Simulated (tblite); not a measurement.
Frequency calculation, with input and output: C7H10GeS

- system: C7H10GeS
- method: GFN2-xTB harmonic vibrations, gas phase (tblite 0.8.0)

It belongs to a series of runs on one base structure; here: H on C replaced by propynyl.

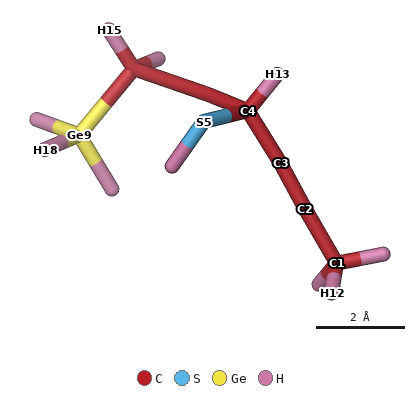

Figure 1. The structure (stick view, seen at a tilt; atoms are numbered from 1 in the order of the input). Sticks mark near contacts. Bond lengths as drawn: C–C 1.20 to 1.45 Å, C–Ge 1.98 Å, C–H 1.09 to 1.10 Å, C–S 1.87 Å, Ge–H 1.49 to 1.50 Å and H–S 1.33 Å.

The input
```
{"job": {"kind": "ir", "xc": "GFN2-xTB", "basis": "xTB"}, "charge": 0, "multiplicity": 1}
C     -3.706274    -1.369039    -0.713814
C     -2.745060    -0.587323     0.029457
C     -1.955801     0.041804     0.677448
C     -0.996666     0.862131     1.382211
S     -1.145656     2.637267     0.807751
C      0.357294     0.400211     1.174876
C      1.491226     0.072671     0.955664
C      2.845982    -0.343668     0.692279
Ge     3.234459    -0.317957    -1.252601
H     -3.190250    -2.039594    -1.400514
H     -4.316699    -1.959472    -0.031026
H     -4.356375    -0.707221    -1.285826
H     -1.236280     0.918389     2.449780
H     -0.848432     2.379681    -0.464326
H      3.539713     0.324646     1.209640
H      3.000912    -1.353364     1.082179
H      2.323377    -1.242396    -1.992507
H      3.047882     1.051386    -1.819552
H      4.646843    -0.743739    -1.508582
```

The first line tells a small driver script what to run in tblite; the rest is the geometry in Å.

Hardware: 1 CPU thread, shared host.

Run as:
```bash
OMP_NUM_THREADS=1 python <driver script> task.json out
```

Output
```
mode    cm-1     km/mol
  1     -12.3      0.01
  2      -6.0      0.82
  3      36.9      0.39
  4      58.9      0.69
  5      97.4      0.12
  6     106.5      0.09
  7     121.9      0.08
  8     182.0     17.56
  9     221.6     21.65
 10     252.9      5.75
 11     260.5      3.66
 12     279.3      3.54
 13     309.0      3.07
 14     374.4     12.35
 15     412.8      4.42
 16     435.1      9.77
 17     441.9     26.47
 18     497.0     22.84
 19     610.0     37.46
 20     626.0     16.58
 21     750.4    145.29
 22     769.9    387.91
 23     773.4     48.59
 24     839.2     59.71
 25     853.6     46.92
 26     853.9     62.98
 27     867.6     58.14
 28    1022.8      6.21
 29    1025.3      6.47
 30    1094.9      6.09
 31    1134.5      5.25
 32    1152.6      2.00
 33    1176.3     17.62
 34    1197.1     31.30
 35    1273.4     10.41
 36    1389.4      2.68
 37    1408.3      1.79
 38    1453.0      5.08
 39    1453.6      5.73
 40    1984.0    159.88
 41    2071.6    485.08
 42    2084.4    444.25
 43    2382.2     36.71
 44    2401.8     24.45
 45    2437.6    131.85
 46    2907.6     13.35
 47    2923.5     27.47
 48    2936.9     31.61
 49    3003.2     19.07
 50    3004.5     20.64
 51    3011.1     27.38
```

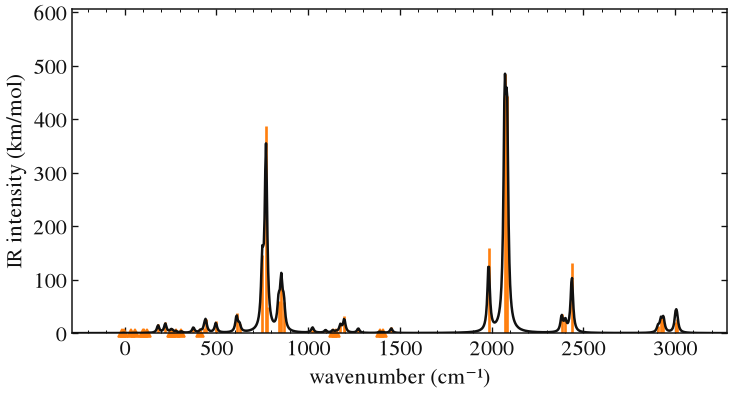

Figure 2. Harmonic infrared spectrum, unscaled: sticks (degenerate modes added up, dark ones marked on the axis) with a Lorentzian envelope of 16 cm⁻¹ full width, scaled to the tallest stick; imaginary modes are drawn at negative wavenumbers. 51 modes from 12i to 3011 cm⁻¹, 1 imaginary beyond 8i (12i cm⁻¹): not a clean minimum; so soft a mode can be a shallow saddle, an incomplete relaxation or noise of the force constants. The strongest line is at 2072 cm⁻¹ (485 km/mol).

Summary

| quantity | value |
| --- | --- |
| outcome | converged |
| total energy | −683.4502 eV |
| zero-point energy | 81.4310 kcal/mol |
| wall time | 0.9 s |
| peak memory | 0.18 GiB |

Hardware: one thread of Arm Neoverse V1. The machine was shared with other jobs.
